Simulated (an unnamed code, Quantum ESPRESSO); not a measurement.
# Complex bands of TlCl, caesium chloride type, lattice constant set to 3.851 Å, part 4 of 4

How good a tunnel barrier is TlCl, caesium chloride type, lattice constant set to 3.851 Å?

Quantum ESPRESSO 7.5; plane-wave DFT, LDA, GBRV ultrasoft pseudopotentials; cross-check by the unnamed code with PAW datasets.

So far. Step 2 (SCF with pw.x): The run needed 9 iterations to bring the estimated error under 1e-09 Ry.

The structure was built from a prototype and need not be the compound's stable phase.

## 6. The same in the unnamed code

As a check, the same structure is run in the unnamed code.

Level of this step: plane-wave DFT, LDA, unnamed-code PAW (unnamed code).

input.yaml

```yaml
crystal:
  lattice:
    - [3.851, 0.0, 0.0]
    - [0.0, 3.851, 0.0]
    - [0.0, 0.0, 3.851]
  atoms:
    - { symbol: Tl, position: [0.0, 0.0, 0.0] }
    - { symbol: Cl, position: [0.5, 0.5, 0.5] }
kpoints:
  mp_grid: { grid: [6, 6, 6] }
hamiltonian:
  xc: lda
scf:
  occupations: { method: fixed }
  convergence: { dr2_threshold: 1.0e-09 }
output:
  transmission:
    leads: [[0, 0]]
    kpoints: [[0, 0], [0.5, 0], [0.5, 0.5], [0.25, 0]]
    e_range: [-1.92, 7.44]
    de: 0.24
```

Run with:

```console
$ dft run input.yaml --threads 2 --pin off --max-ram 4096MiB --backend cpu --events-out ev --progress --plain --runs-dir out
```

Numbers of over 12 decimals in the logs are rounded to 6 here.

Output:

```text
Engine: dft, x86_64-unknown-linux-gnu
Pseudopotentials: kind: paw
Pseudopotential: Tl, paw, valence charge 13, recommended cutoff 420 eV (normal), Tl.paw
Pseudopotential: Cl, paw, valence charge 7, recommended cutoff 420 eV (normal), Cl.paw
Functional definition: SPW92
  exchange = slater_x
  correlation = pw_c
Crystal: 2 atoms, lattice volume = 57.111 Å³
Basis set: ecut = 420 eV, 1141 PW (Γ)
Bands: 14, of which v1, the nominal top of the filled ones, is band 10 counted from 1 (9 counted from 0)
Symmetry: 48 space group operations
Space group: Pm-3m (ITA 221), of the structure as read, at distance tolerance 3.9e-5 Å
k-points: 20 of 216
Non-local potential: Tl, projectors of the file, l = 0: 2, l = 1: 2, l = 2: 2, l = 3: 1
Non-local potential: Cl, projectors of the file, l = 0: 2, l = 1: 2, l = 2: 2
PAW form: soft (Blöchl's): semilocal exchange-correlation on the pseudo side does not see the compensation charge
PAW frozen core: Tl, regenerated for the run's functional, and the local potential with it (the file was generated under x = pbe(κ = 0.804, μ = 0.219515), c = pbe(β = 0.066725))
PAW frozen core: Cl, regenerated for the run's functional, and the local potential with it (the file was generated under x = pbe(κ = 0.804, μ = 0.219515), c = pbe(β = 0.066725))
PAW one-centre angular grid: Tl, 590 points (default); XC on 64 Gauss nodes
PAW one-centre angular grid: Cl, 110 points (default); XC on 64 Gauss nodes
Initial density: superposition of atomic densities (neutral atoms: chi_scale 0, normalization atom), corrected by the library's trained network
Initial wavefunctions: pseudopotential atomic-orbital guess
Functional: x = slater, c = lda
SCF iter   1: F=—  HF=-12192.388218 eV  |F-HF|=—  |Δ(HF+E_count)|=         —  Δρ=6.96e-3  dr2=4.16e-2  ethr=1.77e-3  ⟨swp⟩=4.2  Hψ=1260  notcnv=0  defer=29
preconditioner: auto → none  [insulator: Δε(μ)=1.757 eV  Ē_g=13.116 eV  n_scr=6 (ndim 8)  ℏωp=22.0 eV  f_vac=0.000  ε∞_Penn≈3.8]
SCF iter   2: F=—  HF=-12192.374199 eV  |F-HF|=—  |Δ(HF+E_count)|=   1.40e-2  Δρ=3.04e-3  dr2=4.37e-3  ethr=2.08e-4  ⟨swp⟩=2.4  Hψ=600  notcnv=0  defer=34
SCF iter   3: F=—  HF=-12192.372841 eV  |F-HF|=—  |Δ(HF+E_count)|=   1.36e-3  Δρ=1.16e-3  dr2=4.95e-4  ethr=2.19e-5  ⟨swp⟩=2.0  Hψ=526  notcnv=0  defer=34
SCF iter   4: F=—  HF=-12192.372691 eV  |F-HF|=—  |Δ(HF+E_count)|=   1.51e-4  Δρ=3.54e-4  dr2=4.16e-5  ethr=2.48e-6  ⟨swp⟩=1.0  Hψ=280  notcnv=0  defer=29
SCF iter   5: F=—  HF=-12192.372676 eV  |F-HF|=—  |Δ(HF+E_count)|=   1.48e-5  Δρ=4.18e-5  dr2=4.94e-7  ethr=2.08e-7  ⟨swp⟩=2.3  Hψ=473  notcnv=0
SCF iter   6: F=—  HF=-12192.372674 eV  |F-HF|=—  |Δ(HF+E_count)|=   1.94e-6  Δρ=3.61e-6  dr2=4.73e-9  ethr=2.47e-9  ⟨swp⟩=1.0  Hψ=280  notcnv=0
SCF iter   7: F=-12192.372674 eV  HF=-12192.372674 eV  |F-HF|=9.09e-12  |Δ(HF+E_count)|=  7.62e-10  Δρ=4.07e-7  dr2=4.97e-11  ethr=5.00e-12  ⟨swp⟩=4.2  Hψ=1022  notcnv=0
SCF 1 converged in 7 iterations: F = -12192.372674 eV  dr2 = 4.97e-11
  greatest PAW one-centre occupation: 0.966 electrons in one spin orbital (limit 2), on the Tl atom at site 0 (counted from 0), in its partial waves of l = 2
transmission: 8 of 32 steps passed
transmission: 16 of 32 steps passed
transmission: 24 of 32 steps passed
transmission: 32 of 32 steps passed
SCF converged after 7 iterations
Free energy (F): -12192.372674 eV
Harris-Foulkes:  -12192.372674 eV  (|F-HF|=9.09e-12)
Internal energy: -12192.372674 eV  (E = F + TS)
E sigma→0 (E₀):  -12192.372674 eV
Fermi energy:    4.694007 eV
--- Per-component energies (eV) ---
  E_band       = -47.561369
  E_kinetic    = 490.777431
  E_local      = -1204.242285  (includes V_loc(G=0)·N_el)
  E_nonlocal   = 352.233077
  E_hartree    = 423.311503
  E_xc         = -334.169015
  E_vxc        = -263.405343  (∫ρ·V_xc dr)
  E_paw        = -10491.056027  (= ΣΔE_a)
  E_vpaw       = -269.547181  (= ΣTr[D̂ρ^β])
  E_aug_tail   = 0.000133  (compensation charges beyond the density's cutoff)
  E_ewald      = -1429.276423
  E_core_change = 0.048931  (= ΣΔE_core)
  E_smearing   = -0.000000  (= −TS)
  E_closure    = -0.000000  (closes the sum)
  Σ components = -12192.372674   (vs F -12192.372674, Δ=0.00e0)
--- Band table (eV; the first three rows and the last of 20) ---
  k-point 0: bands = [... 6 lower, 0.0255, 3.2441, 3.2441, 3.2441, 12.3004, 12.3004, 12.3004, 12.3225]
  k-point 1: bands = [... 6 lower, -0.1903, 3.3478, 3.3478, 3.4396, 10.1463, 11.9925, 11.9925, 12.4899]
  k-point 2: bands = [... 6 lower, -0.5989, 3.5677, 3.5677, 4.0537, 7.8540, 11.3763, 11.3763, 12.9346]
  k-point 19: bands = [... 6 lower, 2.3989, 2.7519, 2.7519, 2.7519, 7.0745, 7.0745, 7.0745, 17.2211]
--- Transmission ---
  basis      : 137 plane waves across, 8 finite elements along
  points     : 4, as listed
  energies   : 40 from -1.920000 to 7.440000 eV about the Fermi level, 0.240000 eV apart; the leads are filled to 0.947278 eV, and channels, transmission and decay are at 0.960000 eV
  crystal 0  : Tl1Cl1, at the sites [0, 0], period 3.8510 Å: whole cells are its period
    offset         : up to 0.0000 Å between an atom of the period and one for which it stands
    channels       : 0.000000e0 a spin
    conductance    : none, the energies end too early or step too widely for 300 K: set another output.transmission.e_range or a lower de, or, where they end at an eighth of basis.ecutwfc, a higher one
    slowest decay  : 0.1542 /Å at (0.0000, 0.0000)
```

Wall time 7.4 s (2 threads of AMD EPYC 9R45, shared host); peak memory 0.43 GiB; 8.9 s of CPU time.

Numbers from this step:

| Property | Result |
| --- | --- |
| free energy | -12192.3727 eV |
| gap by band count | 1.895 eV |
| symmetry operations | 48 |
| slowest decay at the grid energy nearest mid-gap | 0.1542 Å⁻¹ |
| peak of the smallest κ at the zone centre | 0.1542 Å⁻¹ |
| energy of the peak at the zone centre | 0.96 eV |
| peak of the smallest κ at (1/2, 0) | 0.2316 Å⁻¹ |
| peak of the smallest κ at (1/2, 1/2) | 0.3099 Å⁻¹ |
| peak of the smallest κ at (1/4, 0) | 0.4524 Å⁻¹ |
| valence top, on the run's zero | 4.694 eV |

K across = (0, 0) in the cell's reciprocal vectors; values within 0.0025 1/Å of each other count once, columns are sorted by size at each energy, a dash where no further value was kept. The Im kz of the slowest decaying states by energy, zero at the highest filled level of the SCF mesh:

```tsv
energy (eV)	decay 1 (Å⁻¹)	decay 2 (Å⁻¹)	decay 3 (Å⁻¹)
-1.92	0.489	0.499	1.40
-1.20	0.592	1.42	1.50
-0.48	0.454	0.618	1.44
0.00	0.00169	0.557	0.627
0.24	0.113	0.589	0.629
0.96	0.154	0.630	0.644
1.68	0.0909	0.624	0.663
2.40	0.612	0.658	1.30
3.12	0.594	0.635	1.25
3.84	0.570	0.595	1.21
4.56	0.533	0.539	1.13
5.28	0.440	0.503	0.982
6.00	0.276	0.458	0.816
6.72	0.406	0.612	0.978
7.44	0.283	0.346	0.903
```

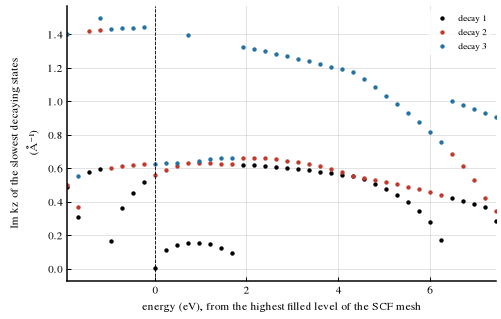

Im kz of the slowest decaying states against energy.

K across = (0, 0) in the cell's reciprocal vectors. The Re kz of states that move upwards by energy, zero at the highest filled level of the SCF mesh:

```tsv
energy (eV)	channel 1 (Å⁻¹)	channel 2 (Å⁻¹)	channel 3 (Å⁻¹)
-1.92	-	-	-
-1.20	0.306	0.453	0.453
-0.48	0.597	-	-
0.00	-	-	-
0.24	-	-	-
0.96	-	-	-
1.68	-	-	-
2.40	-0.658	-	-
3.12	-0.549	-	-
3.84	-0.457	-	-
4.56	-0.373	-	-
5.28	-0.291	-	-
6.00	-0.210	-	-
6.72	-0.526	-0.526	-0.124
7.44	-0.196	-0.196	-0.0270
```

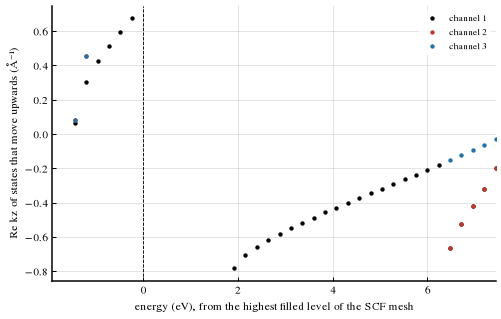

Re kz of states that move upwards against energy.

K across = (1/2, 0) in the cell's reciprocal vectors; values within 0.0025 1/Å of each other count once, columns are sorted by size at each energy, a dash where no further value was kept. Im kz of the slowest decaying states against energy, zero at the highest filled level of the SCF mesh:

```tsv
energy (eV)	decay 1 (Å⁻¹)	decay 2 (Å⁻¹)	decay 3 (Å⁻¹)
-1.92	1.14	1.21	1.27
-1.20	0.788	1.10	1.11
-0.48	0.184	0.917	1.05
0.00	0.00172	0.223	1.02
0.24	0.192	0.230	1.00
0.96	0.215	0.384	0.948
1.68	0.120	0.526	0.892
2.40	0.705	0.834	0.863
3.12	0.776	0.792	0.989
3.84	0.646	0.709	0.718
4.56	0.242	0.609	0.661
5.28	0.186	0.481	0.603
6.00	0.243	0.287	0.540
6.72	0.151	0.248	0.469
7.44	0.207	0.229	0.380
```

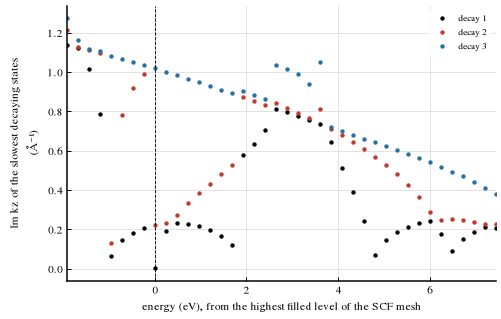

Im kz of the slowest decaying states, plotted against energy.

K across = (1/2, 1/2) in the cell's reciprocal vectors; values within 0.0025 1/Å of each other count once, columns are sorted by size at each energy, a dash where no further value was kept. The Im kz of the slowest decaying states by energy, zero at the highest filled level of the SCF mesh:

```tsv
energy (eV)	decay 1 (Å⁻¹)	decay 2 (Å⁻¹)	decay 3 (Å⁻¹)
-0.96	0.0263	0.302	0.346
0.00	0.306	0.381	0.388
0.96	0.263	0.343	0.472
1.92	0.161	0.218	0.505
2.88	0.509	1.39	-
4.08	0.487	1.33	-
5.04	0.171	0.450	1.26
6.00	0.313	0.393	1.20
6.96	0.306	0.373	1.12
```

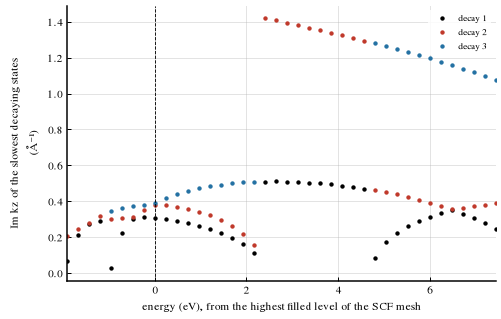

Im kz of the slowest decaying states, plotted against energy.

K across = (1/4, 0) in the cell's reciprocal vectors; values within 0.0025 1/Å of each other count once, columns are sorted by size at each energy, a dash where no further value was kept. Table of Im kz of the slowest decaying states by energy, zero at the highest filled level of the SCF mesh:

```tsv
energy (eV)	decay 1 (Å⁻¹)	decay 2 (Å⁻¹)	decay 3 (Å⁻¹)
-1.92	0.156	0.687	1.09
-1.20	0.0289	0.123	1.02
-0.48	0.569	0.939	1.29
0.00	0.264	0.693	0.876
0.24	0.318	0.731	0.842
0.96	0.417	0.740	0.798
1.68	0.452	0.656	0.827
2.40	0.436	0.590	0.831
3.12	0.292	0.408	0.520
3.84	0.406	0.526	0.793
4.56	0.246	0.514	0.753
5.28	0.260	0.698	0.737
6.00	0.522	0.616	0.676
6.72	0.435	0.472	0.518
7.44	0.0867	0.421	0.426
```

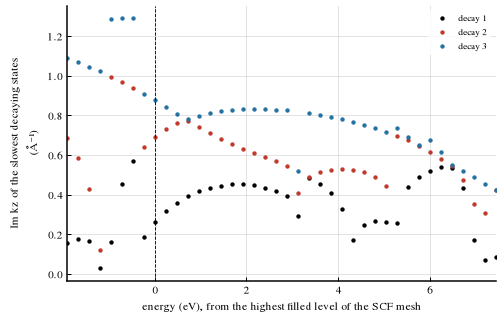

Im kz of the slowest decaying states against energy.

## 7. Worked from the printed numbers

T falls as exp(−2κd). With κ = 0.155 1/Å, 10 Å of barrier pass exp(−2 × 0.155 × 10) = 0.045 of that channel, interfaces aside.

## 8. What came out

```json
{
 "gap on the SCF mesh": "1.90 eV",
 "smallest κ at mid-gap among the four k points, at the zone centre": "0.155 Å⁻¹",
 "peak of the smallest κ in the stop band at the zone centre": "0.155 Å⁻¹",
 "peak of the smallest κ in the stop band at (1/2, 0)": "0.232 Å⁻¹",
 "peak of the smallest κ in the stop band at (1/2, 1/2)": "0.310 Å⁻¹",
 "peak of the smallest κ in the stop band at (1/4, 0)": "0.453 Å⁻¹",
 "energy of the peak at the zone centre, over the highest filled level": "0.72 eV",
 "peak at the zone centre by the unnamed code": "0.154 Å⁻¹"
}
```

With a gap of 1.90 eV on the mesh, the smallest κ at mid-gap among the four k points, at the zone centre is 0.155 Å⁻¹ (LDA, GBRV ultrasoft). For a barrier with the Fermi level at mid-gap the slowest state found, at the zone centre, loses a factor of ten in probability every 7.4 Å or so. Stop bands away from the zone centre are mostly wider than the gap, so their peaks can lie above the conduction bottom. At the zone centre pwcond's peak is 0.155 and the unnamed code's 0.154 1/Å, 1 % apart. A semilocal gap is too small, often by a third to a half and by more in narrow-gap crystals, so real barriers decay faster. Spin-orbit coupling is left out; depending on the atoms that carry the levels of interest, it can split and shift them by tenths of an eV to an eV or more.

[Logs are printed without paths, hosts, clocks, repeated set-up lines and the standing remarks that a program may print on its own settings, such as how far it seeks lower states.]

[Hosts, paths, dates, database ids (printed as entryN), source tags and the programs' standing remarks are cut or masked in the printed files.]

[Maps of the electrostatic potential energy from the unnamed code leave out the sawtooth potential of an applied field or a dipole correction, so their vacuum need not be flat; planar profiles and work functions include it.]
